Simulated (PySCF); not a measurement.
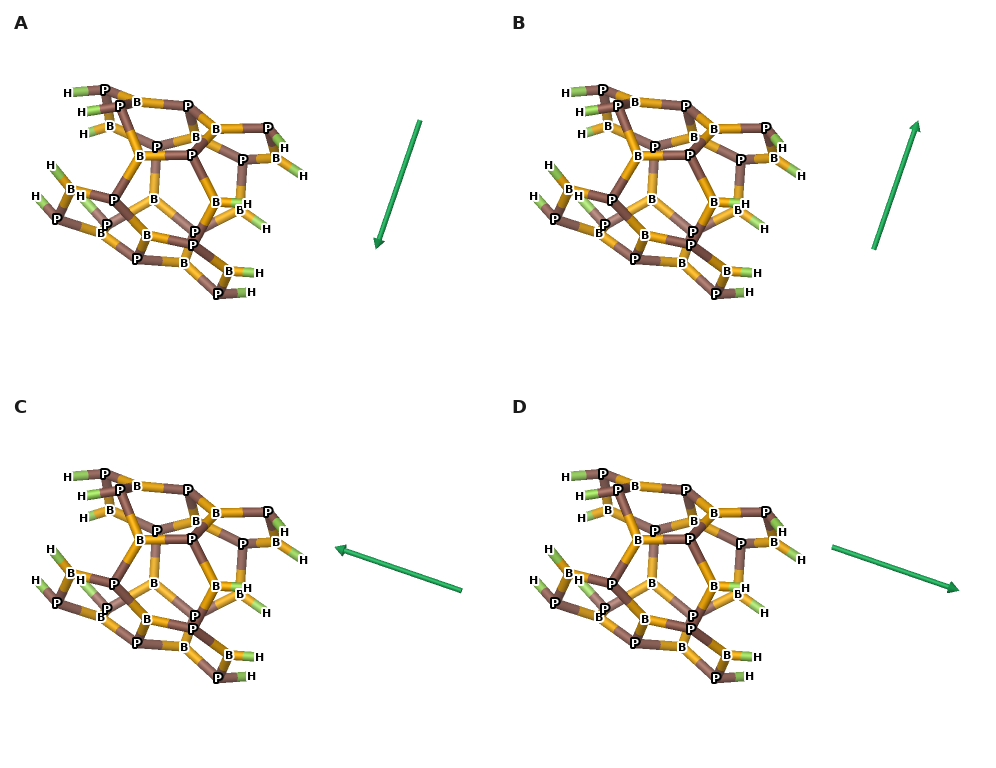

The same molecule four times, each with an arrow. The geometry was computed by an optimisation with GFN2-xTB. No frequency run is at hand to confirm it as a minimum. Method: KT3/pcSseg-1, gas phase (PySCF 2.14.0).

Which arrow points along the dipole moment, from the negative to the positive end?

Answer. C. The dipole moment is 0.96 D.

The geometry is semi-empirical. Around B, P such bond lengths and angles can be off by a tenth of an ångström or more and by several degrees, and values that hang on the shape move with them.

The KT3/pcSseg-1 NMR shielding run behind this (40 atoms in its input) took 68 s of wall time on 2 threads of Arm Neoverse V1, with a peak memory of 1.4 GiB. The host was shared with other jobs, which can slow a run.
